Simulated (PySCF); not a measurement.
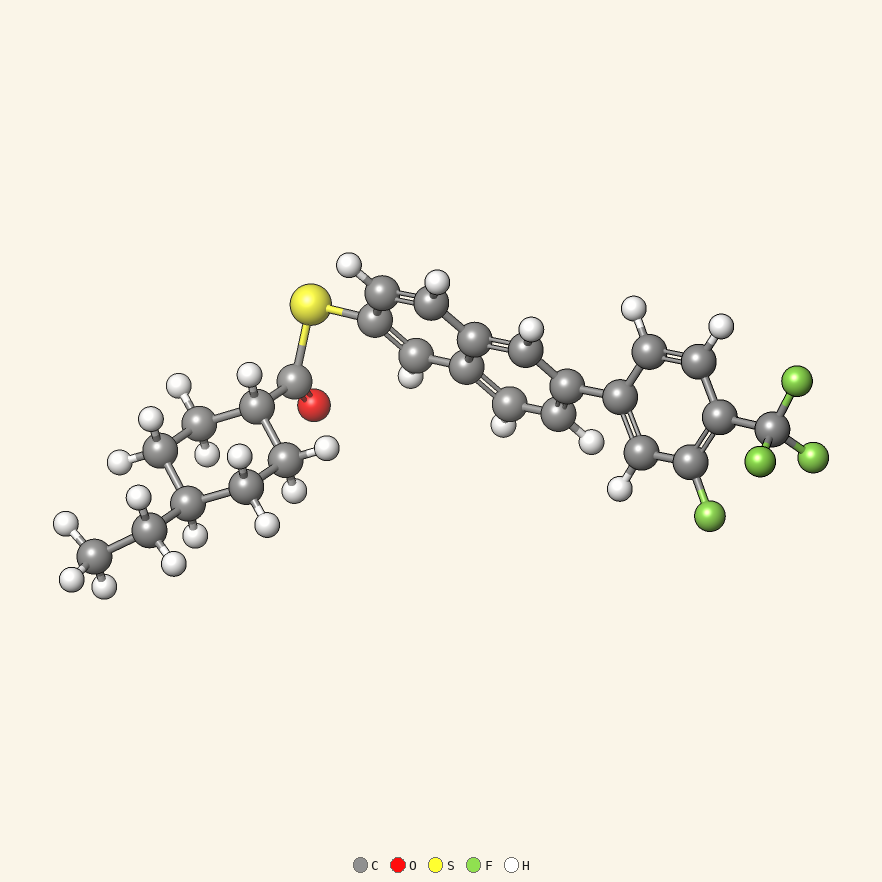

The geometry was computed by an optimisation with GFN2-xTB. No frequency run is at hand to confirm it as a minimum. Method: CAM-B3LYP/6-31G*, gas phase (PySCF 2.14.0). Excitations: vertical, Tamm–Dancoff approximation.

What does the calculation give?

The species is C₂₆H₂₄F₄OS (`CC[C@H]1CC[C@H](C(=O)Sc2ccc3cc(-c4ccc(C(F)(F)F)c(F)c4)ccc3c2)CC1`).
- dipole moment: 3.92 D
- HOMO energy (Kohn–Sham orbital): −7.20 eV
- LUMO energy (Kohn–Sham orbital): −0.52 eV
- HOMO–LUMO gap: 6.68 eV
- mean static polarisability: 296.6 bohr³
- lowest vertical singlet excitation: 4.25 eV
- its oscillator strength: 0.021
- brightest of the 8 lowest singlets: 5.53 eV
- its oscillator strength: 1.27

Timing: the PySCF run behind this (56 atoms in its input) needed 16 min on 2 threads of Arm Neoverse N1, with a peak memory of 1.9 GiB. The host was shared, so the time is rough.
